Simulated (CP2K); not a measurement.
# Methylcyclopropane: C 1s absorption

The C K edge of one free molecule of methylcyclopropane (C₄H₈), computed by linear-response time-dependent DFT in CP2K (PBE with 45 % exact exchange, aug-cc-pVDZ basis) at a relaxed geometry; the core level is corrected by the GW2X method. Each line is drawn as a Gaussian of 0.6 eV full width. Dashed lines mark the ionisation thresholds.

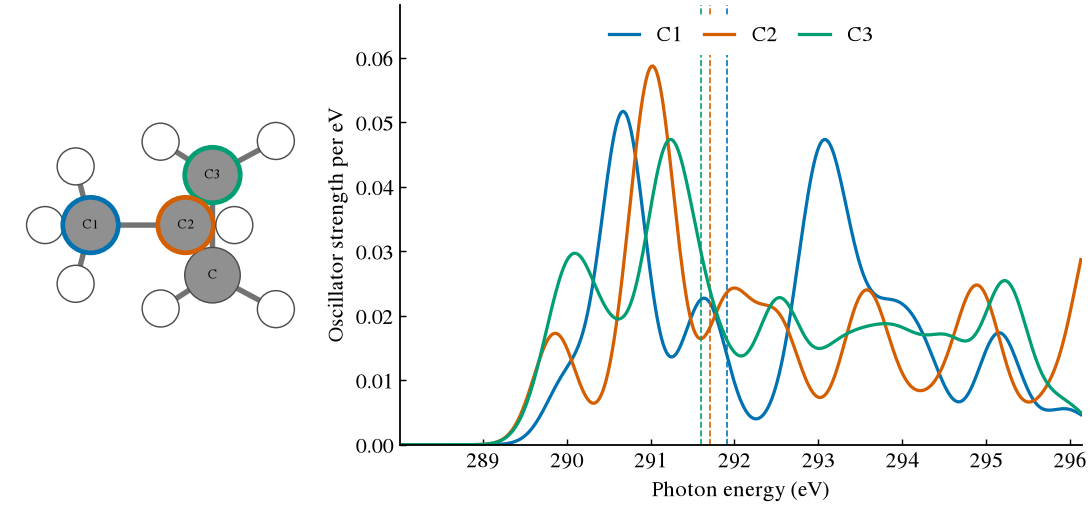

The first maxima lie at 289.9 eV, a weak one, for C2 (bonded to three C and H), 290.1 eV for C3 (bonded to two C and two H) and 290.7 eV for C1 (bonded to C and three H). The level of C1 is the deepest: its ionisation energy, 291.9 eV, exceeds that of C3 by 0.3 eV. C3 stands for two atoms with the same bonds; the curves are for one atom. C 1s lines computed in this way lie anywhere from about right to 2.5 eV too high, depending on the molecule; vibrations are left out. Past the threshold the finite basis replaces the continuum by separate lines, which shouldn't be read one by one.

Measured cost: 36 s on 2 threads of AMD EPYC 7B13 (Zen 3), shared host (CP2K, core-level spectrum, PBEh(45%), all-electron, C4H8, 12 atoms, basis aug-cc-pVDZ).
